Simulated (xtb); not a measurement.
# Run report: B2NH4, energy and gradient calculation

The run: energy and gradient calculation of B2NH4, multiplicity 2. Method and program: GFN2-xTB (xtb 6.7.1).

The geometry comes from this level: PBE0-D4/def2-TZVP.

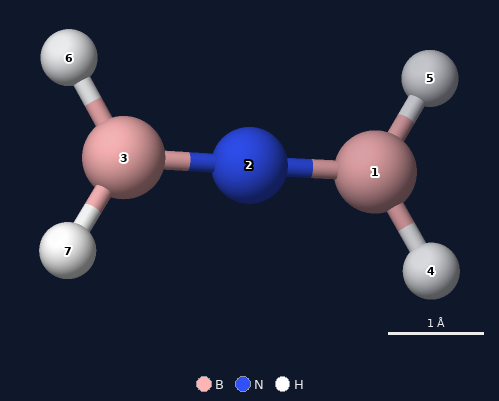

*The structure as given in the input (ball-and-stick view, seen at a tilt; atoms are numbered from 1 in the order of the input).*

Bond lengths as drawn: B–H 1.20 Å and B–N 1.36 Å.

**Results in brief**

```csv
quantity,value
outcome,converged
electrons treated,15
total energy,−7.412777 hartree
dispersion energy,−0.002129 hartree
basis functions,16
largest force,0.693 eV/Å
dipole moment,0.01 D
hardware,"1 thread of Arm Neoverse V1, 24 GiB of memory available, shared host"
peak memory,0.072 GiB
```

**The input (input.xyz)**
```
7
B2H4N
B     -1.116900     0.208400    -0.746200
N      0.009000    -0.016800    -0.009000
B      1.134500    -0.230000     0.732300
H     -1.409700    -0.541000    -1.640600
H     -1.814200     1.157300    -0.499400
H      1.422300     0.533400     1.616700
H      1.836300    -1.179100     0.500500
```

**File input.inp**
```
$chrg 0
$spin 1
$end
```

Launched with:
```bash
xtb input.xyz --input input.inp --gfn 2 --grad --json -P 1 > xtb.out 2> xtb.err
```

**Log**
```
* xtb version 6.7.1
   ID    Z sym.   atoms
    1    5 B      1, 3
    2    7 N      2
    3    1 H      4-7

           -------------------------------------------------
          |                Calculation Setup                |
           -------------------------------------------------

          program call               : xtb input.xyz --input input.inp --gfn 2 --grad --json -P 1
          coordinate file            : input.xyz
          omp threads                :                     1

           -------------------------------------------------
          |                 G F N 2 - x T B                 |
           -------------------------------------------------

      * Hamiltonian:
        H0-scaling (s, p, d)           1.850000    2.230000    2.230000
        zeta-weighting                 0.500000
      * Dispersion:
        s8                             2.700000
        a1                             0.520000
        a2                             5.000000
        s9                             5.000000
      * Repulsion:
        kExp                           1.500000    1.000000
        rExp                           1.000000
      * Coulomb:
        alpha                          2.000000
        third order                    shell-resolved
        anisotropic                    true
        a3                             3.000000
        a5                             4.000000
        cn-shift                       1.200000
        cn-exp                         4.000000
        max-rad                        5.000000

          ...................................................
          :                      SETUP                      :
          :.................................................:
          :  # basis functions                  16          :
          :  # atomic orbitals                  16          :
          :  # shells                           10          :
          :  # electrons                        15          :
          :  max. iterations                   250          :
          :  Hamiltonian                  GFN2-xTB          :
          :  restarted?                      false          :
          :  GBSA solvation                  false          :
          :  PC potential                    false          :
          :  electronic temp.          300.0000000     K    :
          :  accuracy                    1.0000000          :
          :  -> integral cutoff          0.2500000E+02      :
          :  -> integral neglect         0.1000000E-07      :
          :  -> SCF convergence          0.1000000E-05 Eh   :
          :  -> wf. convergence          0.1000000E-03 e    :
          :  Broyden damping             0.4000000          :
          :  net charge                          0          :
          :  unpaired electrons                  1          :
          ...................................................

 iter      E             dE          RMSdq      gap      omega  full diag
   1     -7.3580709 -0.735807E+01  0.115E+01    3.00       0.0  T
   2     -7.4893130 -0.131242E+00  0.723E+00    1.96       1.0  T
   3     -7.4998021 -0.104891E-01  0.193E+00    2.28       1.0  T
   4     -7.5017360 -0.193382E-02  0.522E-01    2.34       1.0  T
   5     -7.5022190 -0.483059E-03  0.222E-01    2.47       1.0  T
   6     -7.5022611 -0.420692E-04  0.746E-02    2.43       1.0  T
   7     -7.5022727 -0.115770E-04  0.172E-02    2.44       2.2  T
   8     -7.5022706  0.205373E-05  0.209E-02    2.43       1.8  T
   9     -7.5022736 -0.302752E-05  0.502E-03    2.44       7.5  T
  10     -7.5022738 -0.185281E-06  0.345E-04    2.44     109.6  T
  11     -7.5022738 -0.551121E-09  0.537E-05    2.44     703.2  T

   *** convergence criteria satisfied after 11 iterations ***

         #    Occupation            Energy/Eh            Energy/eV
      -------------------------------------------------------------
         1        2.0000           -0.5724346             -15.5767
         2        2.0000           -0.5067966             -13.7906
         3        2.0000           -0.4733058             -12.8793
         4        2.0000           -0.4659244             -12.6784
         5        2.0000           -0.4370499             -11.8927
         6        2.0000           -0.4253433             -11.5742
         7        2.0000           -0.4249117             -11.5624
         8        1.0000           -0.3392088              -9.2303 (HOMO)
         9                         -0.2495719              -6.7912 (LUMO)
        10                         -0.1369434              -3.7264
        11                          0.2203250               5.9953
        12                          0.2886705               7.8551
        13                          0.3038844               8.2691
       ...                                ...                  ...
        16                          0.7026600              19.1204
      -------------------------------------------------------------
                  HL-Gap            0.0896369 Eh            2.4391 eV
             Fermi-level           -0.3382253 Eh           -9.2036 eV

 SCC (total)                   0 d,  0 h,  0 min,  0.002 sec
 SCC setup                      ...        0 min,  0.000 sec (  2.620%)
 Dispersion                     ...        0 min,  0.000 sec (  1.285%)
 classical contributions        ...        0 min,  0.000 sec (  0.262%)
 integral evaluation            ...        0 min,  0.000 sec (  9.701%)
 iterations                     ...        0 min,  0.001 sec ( 61.056%)
 molecular gradient             ...        0 min,  0.000 sec ( 19.887%)
 printout                       ...        0 min,  0.000 sec (  4.525%)

         :::::::::::::::::::::::::::::::::::::::::::::::::::::
         ::                     SUMMARY                     ::
         :::::::::::::::::::::::::::::::::::::::::::::::::::::
         :: total energy              -7.412776586220 Eh    ::
         :: gradient norm              0.028142799991 Eh/a0 ::
         :: HOMO-LUMO gap              2.439145164309 eV    ::
         ::.................................................::
         :: SCC energy                -7.502273665695 Eh    ::
         :: -> isotropic ES            0.043228403912 Eh    ::
         :: -> anisotropic ES          0.008161088115 Eh    ::
         :: -> anisotropic XC          0.008293875271 Eh    ::
         :: -> dispersion             -0.002129178141 Eh    ::
         :: repulsion energy           0.089497079475 Eh    ::
         :: add. restraining           0.000000000000 Eh    ::
         :: total charge              -0.000000000000 e     ::
         :::::::::::::::::::::::::::::::::::::::::::::::::::::

           -------------------------------------------------
          |                Property Printout                |
           -------------------------------------------------

    * Orbital Energies and Occupations

         #    Occupation            Energy/Eh            Energy/eV
      -------------------------------------------------------------
         1        2.0000           -0.5724346             -15.5767
         2        2.0000           -0.5067966             -13.7906
         3        2.0000           -0.4733058             -12.8793
         4        2.0000           -0.4659244             -12.6784
         5        2.0000           -0.4370499             -11.8927
         6        2.0000           -0.4253433             -11.5742
         7        2.0000           -0.4249117             -11.5624
         8        1.0000           -0.3392088              -9.2303 (HOMO)
         9                         -0.2495719              -6.7912 (LUMO)
        10                         -0.1369434              -3.7264
        11                          0.2203250               5.9953
        12                          0.2886705               7.8551
        13                          0.3038844               8.2691
        14                          0.3059198               8.3245
        15                          0.3969093              10.8005
        16                          0.7026600              19.1204
      -------------------------------------------------------------
                  HL-Gap            0.0896369 Eh            2.4391 eV
             Fermi-level           -0.3382253 Eh           -9.2036 eV

     #   Z          covCN         q      C6AA      α(0)
     1   5          2.691     0.243    17.855     7.095
     2   7          1.681    -0.260    27.451     7.740
     3   5          2.691     0.243    17.855     7.095
     4   1          0.925    -0.056     4.252     3.225
     5   1          0.925    -0.056     4.248     3.223
     6   1          0.925    -0.056     4.248     3.223
     7   1          0.925    -0.056     4.252     3.225

 Mol. C6AA /au·bohr⁶  :        479.398835
 Mol. C8AA /au·bohr⁸  :      11323.971991
 Mol. α(0) /au        :         34.825210

Wiberg/Mayer (AO) data.
largest (>0.10) Wiberg bond orders for each atom

 ---------------------------------------------------------------------------
     #   Z sym  total        # sym  WBO       # sym  WBO       # sym  WBO
 ---------------------------------------------------------------------------
     1   5      3.378 --     2      1.495     4      0.884     5      0.883
     2   7      3.239 --     3      1.495     1      1.495
     3   5      3.378 --     2      1.495     7      0.884     6      0.883
     4   1      0.988 --     1      0.884
     5   1      0.988 --     1      0.883
     6   1      0.988 --     3      0.883
     7   1      0.988 --     3      0.884
 ---------------------------------------------------------------------------

Topologies differ in total number of bonds
Writing topology from bond orders to xtbtopo.mol

molecular dipole:
                 x           y           z       tot (Debye)
 q only:       -0.000       0.002       0.001
   full:       -0.000       0.004       0.002       0.010
molecular quadrupole (traceless):
                xx          xy          yy          xz          yz          zz
 q only:        0.452       0.186      -0.498       0.223      -0.597       0.045
  q+dip:        0.457      -0.782      -0.239       1.196       0.705      -0.218
   full:        0.214       0.624      -0.381      -0.431      -1.006       0.167

           -------------------------------------------------
          | TOTAL ENERGY               -7.412776586220 Eh   |
          | GRADIENT NORM               0.028142799991 Eh/α |
          | HOMO-LUMO GAP               2.439145164309 eV   |
           -------------------------------------------------

------------------------------------------------------------------------
------------------------------------------------------------------------
 total:
 *  cpu-time:     0 d,  0 h,  0 min,  0.010 sec
 * ratio c/w:     1.000 speedup
 SCF:
 *  cpu-time:     0 d,  0 h,  0 min,  0.002 sec
 * ratio c/w:     0.999 speedup
```

**Standard error**
```
normal termination of xtb
```
